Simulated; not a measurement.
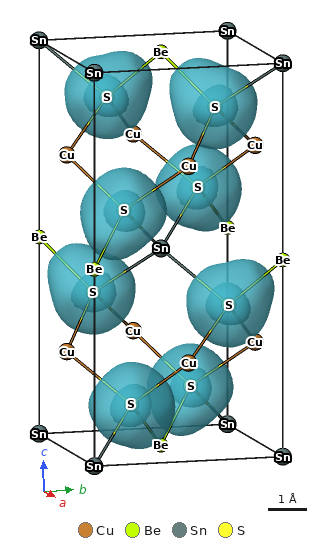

*BeCu₂SnS₄. Isosurface of the ELF at 0.7 (cyan), seen slightly off an axis. Core shells and regions of very low density are left out. Sticks mark near contacts.*

Space group I-42m (the run itself found P1); started from the stannite prototype, which need not be the ambient phase; changed on purpose from its base cell (shaken); computed without spin polarisation.

Computed with DFT, PBEsol, plane waves, PAW.

In a PAW calculation such maps are meaningful between the atoms, not at the nuclei.

```xyz
16
Lattice="-0.0009 5.2063 -0.0006 -5.2039 0.0009 0.0001 -0.0003 -0.0012 10.5874" Properties=species:S:1:pos:R:3 pbc="T T T"
Cu   -2.6015    0.0010    2.6463
Cu   -5.2041    2.6040    7.9397
Cu   -2.6020    0.0002    7.9404
Cu   -5.2042    2.6044    2.6465
Be   -2.6024    2.6036   -0.0002
Be   -0.0002   -0.0006    5.2937
Sn   -0.0004   -0.0012   10.5869
Sn   -2.6026    2.6030    5.2930
S    -3.7581    1.4476    1.3473
S    -1.1568    4.0497    6.6406
S    -1.1556    1.1565    3.9463
S    -3.7581    3.7595    9.2398
S    -4.0484    4.0507    3.9460
S    -1.4462    1.4465    9.2399
S    -4.0485    1.1566    6.6410
S    -1.4468    3.7598    1.3470
```

Where are the electrons localised?

Answer. At this value the surface marks out eight regions wrapped around S (the valence shell of each), counted in one cell of 16 atoms. Any copies at cell faces, edges or corners count once.

Values along some short contacts:
Be–S (2.12 Å): the ELF peaks at about 0.95 between the atoms, as expected for a polar covalent bond. Cu–S (2.26 Å): the ELF peaks at about 0.90 in the valence shell of S, 0.8 Å from its nucleus, and is about 0.45 at the midpoint.

Cost: the PBEsol relaxation behind this (8 atoms in its input) took 1.7 min of wall time on 4 threads of Arm Neoverse V2, with a peak memory of 0.89 GiB. Command: `dft run input.yaml --threads 4 --pin off --max-ram 4608MiB --backend cpu --events-out ev --progress --plain --runs-dir out`. The host was shared with other jobs. The program was a development build.
